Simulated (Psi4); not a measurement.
**SnNH2F (charge +1): single-point calculation (part 2 of 2)**

The same run, continued: SnNH2F, charge +1, multiplicity 2; B3LYP/def2-QZVP, UKS, core potentials def2 (Psi4 1.11). The geometry is that of the parent species in another charge or spin state. The geometry comes from this level: PBE0-D4/def2-TZVP.

Geometry of the input (Å):
```
N  -0.3029  0.4955  -0.3933
Sn 0.3389  -0.0537  1.4232
F  0.9669  -1.7759  0.7543
H  -0.7468  1.3693  -0.6291
H  -0.2062  -0.1089  -1.1966
```

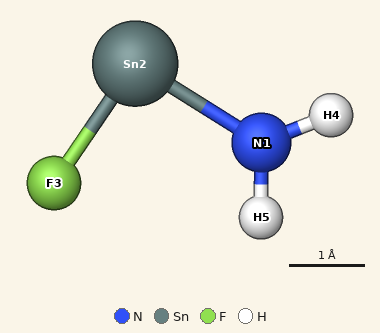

Fig. 1: The structure as given in the input (ball-and-stick view, seen at a tilt; atoms are numbered from 1 in the order of the input). Sticks mark near contacts.

Output, continued
```
     195A      8.065377   196A      8.166225   197A      8.366769
     198A      8.399348   199A      8.511012   200A      8.587505
     201A      8.663761   202A      8.792625   203A      8.842831
     204A      8.848117   205A      8.870665   206A      8.889056
     207A      8.951630   208A      9.001773   209A      9.062466
     210A      9.083375   211A      9.197903   212A      9.209793
     213A      9.324372   214A      9.414131   215A      9.505680
     216A      9.723780   217A      9.875728   218A     10.932468
     219A     11.053543   220A     11.189884   221A     11.191811
     222A     11.198062   223A     11.201356   224A     11.209354
     225A     11.213418   226A     11.213917   227A     11.220581
     228A     11.228219   229A     11.343959   230A     11.457966
     231A     11.482177   232A     11.673197   233A     11.969219
     234A     14.152908   235A     14.353182   236A     14.362117
     237A     14.387981   238A     14.410872   239A     14.488678
     240A     14.511780   241A     14.546713   242A     14.691174
     243A     14.861333   244A     15.572551   245A     15.600836
     246A     15.812568   247A     15.862215   248A     16.110807
     249A     34.260027   250A     34.335512   251A     34.415189
     252A     37.704523   253A     53.774643   254A     71.966287
     255A    197.003402   256A    284.674500

    Beta Occupied:

       1A    -24.867298     2A    -14.555744     3A     -5.393284
       4A     -3.737914     5A     -3.732504     6A     -3.730558
       7A     -1.369596     8A     -1.318683     9A     -1.315284
      10A     -1.313672    11A     -1.309459    12A     -1.284445
      13A     -1.060543    14A     -0.733149    15A     -0.715047
      16A     -0.615040    17A     -0.609351    18A     -0.600795
      19A     -0.504921

    Beta Virtual:

      20A     -0.465379    21A     -0.306088    22A     -0.240142
      23A     -0.191431    24A     -0.127070    25A     -0.097763
      26A     -0.092925    27A     -0.082014    28A     -0.050547
      29A     -0.049888    30A     -0.042210    31A     -0.035148
      32A     -0.021480    33A     -0.014356    34A      0.043431
      35A      0.062855    36A      0.082222    37A      0.152245
      38A      0.177040    39A      0.181992    40A      0.190217
      41A      0.195250    42A      0.201563    43A      0.207277
      44A      0.224748    45A      0.242541    46A      0.260788
      47A      0.301686    48A      0.310086    49A      0.325618
      50A      0.331358    51A      0.355356    52A      0.357320
      53A      0.361729    54A      0.376514    55A      0.394699
      56A      0.395254    57A      0.407059    58A      0.441923
      59A      0.557176    60A      0.579091    61A      0.582251
      62A      0.584509    63A      0.668300    64A      0.731219
      65A      0.762569    66A      0.814399    67A      0.828648
      68A      0.829018    69A      0.888361    70A      0.908180
      71A      0.917373    72A      0.919485    73A      0.931574
      74A      0.947343    75A      0.951916    76A      0.958673
      77A      1.016962    78A      1.023810    79A      1.035097
      80A      1.117096    81A      1.131145    82A      1.153293
      83A      1.202430    84A      1.211618    85A      1.250629
      86A      1.273756    87A      1.308581    88A      1.362163
      89A      1.362540    90A      1.415003    91A      1.426303
      92A      1.442586    93A      1.454204    94A      1.456213
      95A      1.488977    96A      1.502873    97A      1.539889
      98A      1.570675    99A      1.582096   100A      1.593544
     101A      1.620483   102A      1.698961   103A      1.761524
     104A      1.780235   105A      1.804162   106A      1.863641
     107A      1.911103   108A      1.956645   109A      1.981934
     110A      2.007005   111A      2.081454   112A      2.115630
     113A      2.143514   114A      2.194337   115A      2.250445
     116A      2.311589   117A      2.336440   118A      2.377783
     119A      2.388807   120A      2.409884   121A      2.441282
     122A      2.449548   123A      2.535213   124A      2.574226
     125A      2.590723   126A      2.593627   127A      2.658689
     128A      2.682344   129A      2.695334   130A      2.758292
     131A      2.796309   132A      2.796485   133A      2.919308
     134A      2.971257   135A      3.148744   136A      3.178693
     137A      3.239338   138A      3.326033   139A      3.361384
     140A      3.548734   141A      3.628432   142A      3.653278
     143A      3.733308   144A      3.907835   145A      3.971581
     146A      3.974015   147A      4.010185   148A      4.047467
     149A      4.094002   150A      4.166532   151A      4.204312
     152A      4.228804   153A      4.319889   154A      4.450224
     155A      4.688049   156A      4.841719   157A      4.877882
     158A      4.899570   159A      5.197774   160A      5.265130
     161A      5.395409   162A      5.536090   163A      5.573547
     164A      5.664018   165A      5.688586   166A      5.758190
     167A      6.065686   168A      6.098220   169A      6.178118
     170A      6.234884   171A      6.360981   172A      6.491527
     173A      6.529223   174A      6.611823   175A      6.667269
     176A      6.766517   177A      6.823543   178A      6.847519
     179A      7.037413   180A      7.094118   181A      7.140219
     182A      7.158132   183A      7.237988   184A      7.575332
     185A      7.588915   186A      7.594442   187A      7.647314
     188A      7.668381   189A      7.733740   190A      7.804314
     191A      7.830783   192A      7.884908   193A      7.953148
     194A      7.990786   195A      8.076332   196A      8.173704
     197A      8.371261   198A      8.406351   199A      8.532497
     200A      8.601984   201A      8.672235   202A      8.796158
     203A      8.848396   204A      8.856991   205A      8.875001
     206A      8.892337   207A      8.958659   208A      9.008619
     209A      9.070520   210A      9.091750   211A      9.202406
     212A      9.223174   213A      9.326594   214A      9.430675
     215A      9.514169   216A      9.737626   217A      9.884058
     218A     10.941984   219A     11.062638   220A     11.203719
     221A     11.204403   222A     11.204622   223A     11.207497
     224A     11.216463   225A     11.216996   226A     11.217887
     227A     11.232664   228A     11.241317   229A     11.349254
     230A     11.464965   231A     11.494767   232A     11.683625
     233A     11.973741   234A     14.161055   235A     14.362845
     236A     14.373346   237A     14.399817   238A     14.420701
     239A     14.502696   240A     14.532044   241A     14.565182
     242A     14.699541   243A     14.873972   244A     15.582648
     245A     15.612222   246A     15.826507   247A     15.882492
     248A     16.130068   249A     34.261794   250A     34.336834
     251A     34.416198   252A     37.713726   253A     53.783602
     254A     71.961710   255A    197.007210   256A    284.677516

    Final Occupation by Irrep:
              A
    DOCC [    19 ]
    SOCC [     1 ]
    NA   [    20 ]
    NB   [    19 ]

  @DF-UKS Final Energy:  -369.95633703288127

   => Energetics <=

    Nuclear Repulsion Energy =            125.3081250829798705
    One-Electron Energy =                -831.5434285601050988
    Two-Electron Energy =                 365.4400487476704029
    DFT Exchange-Correlation Energy =     -29.1610823034264719
    Empirical Dispersion Energy =           0.0000000000000000
    VV10 Nonlocal Energy =                  0.0000000000000000
    Total Energy =                       -369.9563370328812653

  UHF NO Occupations:
  HONO-2 :   18  A 1.9989905
  HONO-1 :   19  A 1.9987663
  HONO-0 :   20  A 1.0000000
  LUNO+0 :   21  A 0.0012337
  LUNO+1 :   22  A 0.0010095
  LUNO+2 :   23  A 0.0001806
  LUNO+3 :   24  A 0.0000310

Computation Completed

Properties will be evaluated at   0.000000,   0.000000,   0.000000 [a0]

Properties computed using the SCF density matrix

 Multipole Moments:

 ------------------------------------------------------------------------------------
     Multipole            Electronic (a.u.)      Nuclear  (a.u.)        Total (a.u.)
 ------------------------------------------------------------------------------------

 L = 1.  Multiply by 2.5417464519 to convert [e a0] to [Debye]
 Dipole X            :          0.9296259           -1.5252481           -0.5956222
 Dipole Y            :          9.2791137           -7.9012869            1.3778269
 Dipole Z            :         23.4325119          -23.3249492            0.1075627
 Magnitude           :                                                    1.5049061

 ------------------------------------------------------------------------------------

	total time  =         50 seconds =       0.83 minutes

  Variable Map:
  ----------------------------------------------------------------------------
  "CURRENT ENERGY"              =>    -369.956337032881
  "CURRENT REFERENCE ENERGY"    =>    -369.956337032881
  "DD SOLVATION ENERGY"         =>       0.000000000000
  "DFT FUNCTIONAL TOTAL ENERGY" =>    -369.956337032881
  "DFT TOTAL ENERGY"            =>    -369.956337032881
  "DFT VV10 ENERGY"             =>       0.000000000000
  "DFT XC ENERGY"               =>     -29.161082303426
  "GRID ELECTRONS ALPHA"        =>      20.000000401457
  "GRID ELECTRONS BETA"         =>      19.000000554467
  "GRID ELECTRONS TOTAL"        =>      39.000000955924
  "NUCLEAR REPULSION ENERGY"    =>     125.308125082980
  "ONE-ELECTRON ENERGY"         =>    -831.543428560105
  "PCM POLARIZATION ENERGY"     =>       0.000000000000
  "PE ENERGY"                   =>       0.000000000000
  "SCF ITERATION ENERGY"        =>    -369.956337032881
  "SCF ITERATIONS"              =>      14.000000000000
  "SCF TOTAL ENERGY"            =>    -369.956337032881
  "TWO-ELECTRON ENERGY"         =>     365.440048747670
  "XC GRID RADIAL POINTS"       =>      99.000000000000
  "XC GRID SPHERICAL POINTS"    =>     590.000000000000
  "XC GRID TOTAL POINTS"        =>  281009.000000000000

  Array Variable Map:
  ----------------------------------------------------------------------------
  "CURRENT DIPOLE"              =>      -0.595622164860 ... 0.107562659795 1 by 3
  "SCF DIPOLE"                  =>      -0.595622164860 ... 0.107562659795 1 by 3
  "SCF TOTAL ENERGIES"          =>    -368.596336394708 ... -369.956337032881 1 by 15

    Psi4 run time: 0:00:50.25
```

Summary

- outcome: converged
- total energy: −369.956337 hartree
- basis functions: 256
- ⟨S²⟩: 0.755
- wall time: 51 s
- peak memory: 1.2 GiB

Hardware: one thread of AMD EPYC 9R45 (Zen 5). The host was shared with other jobs.
